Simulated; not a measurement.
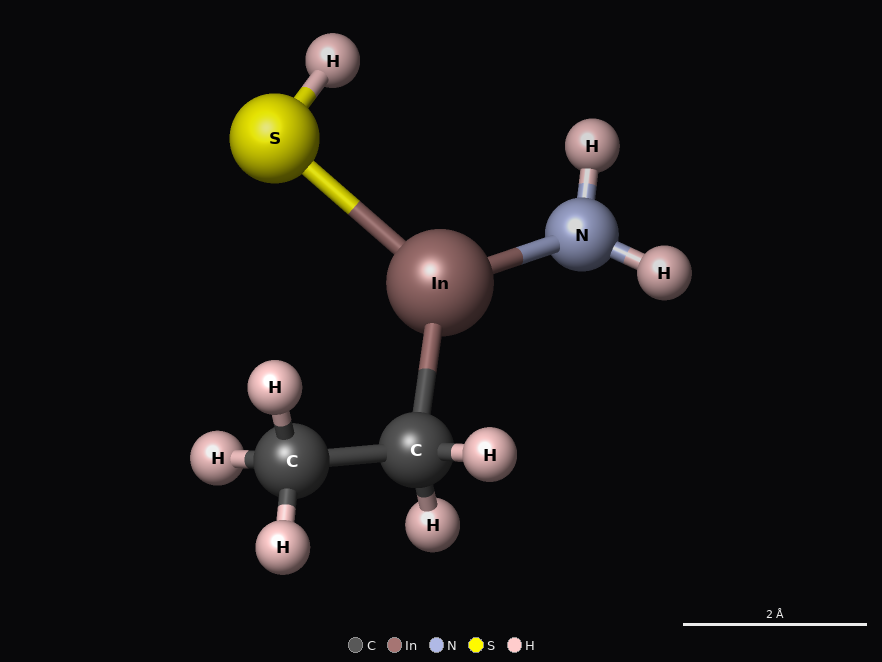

Simulated data, not a measurement (program: the program).

Every bond is drawn as one stick, whatever its order.

Identify the structure.

It has 13 atoms: 2 carbon, 8 hydrogen, 1 indium, 1 nitrogen and 1 sulfur (C2H8InNS). As SMILES it reads `C[CH2][In]([NH2])[SH]`. Coordination, clear cases only: 2 C tetrahedral; 1 In trigonal planar; 1 S bent.

Run time: the PBE0-D4/def2-TZVP relaxation behind this (13 atoms in its input) took 70 s of wall time on one NVIDIA H100 GPU, with 2 threads of AMD EPYC 7R13. The host and GPU were shared, and the program was a development build.
